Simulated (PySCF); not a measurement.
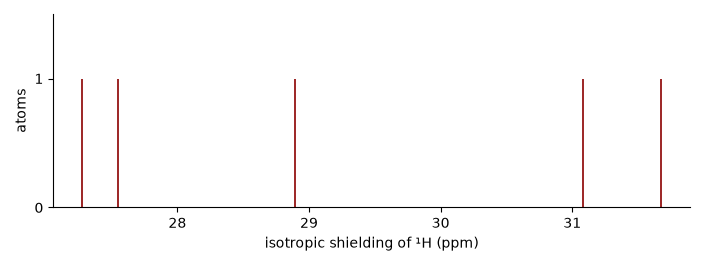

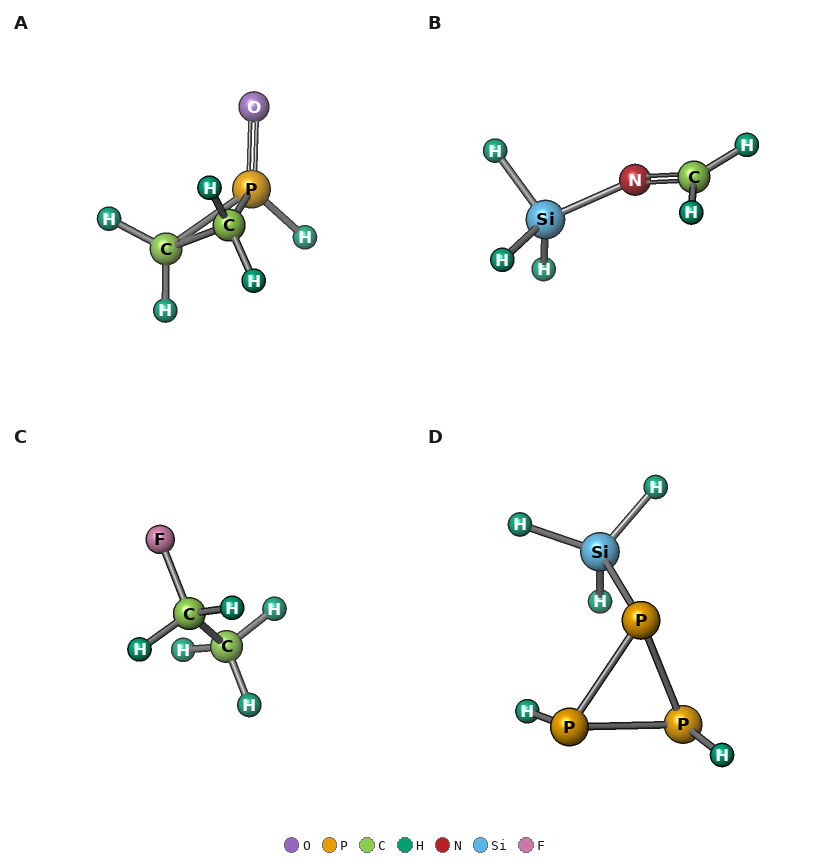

The sticks are computed shieldings of one of the molecules, for one fixed geometry (GFN2-xTB) with near-equal lines merged to their mean. Low shielding means a high chemical shift. Method: GIAO PBE0/pcSseg-1 NMR shielding, non-relativistic, gas phase (PySCF 2.14.0).

**Which molecule gives this pattern?**

D, `[SiH3]p1[pH][pH]1`. Its 5 H atoms give lines at 27.28, 27.55, 28.89, 31.08, 31.67 ppm.

The geometry is semi-empirical. Around P, Si such bond lengths and angles can be off by a tenth of an ångström or more and by several degrees, and values that hang on the shape move with them.

Cost: 4 timed runs behind this (PBE0/pcSseg-1 NMR shielding; inputs of 8 to 9 atoms) took 2.4 to 6.7 s of wall time each, on one thread of Arm Neoverse V1 or Arm Neoverse V2. The hosts were shared, so the times are rough.
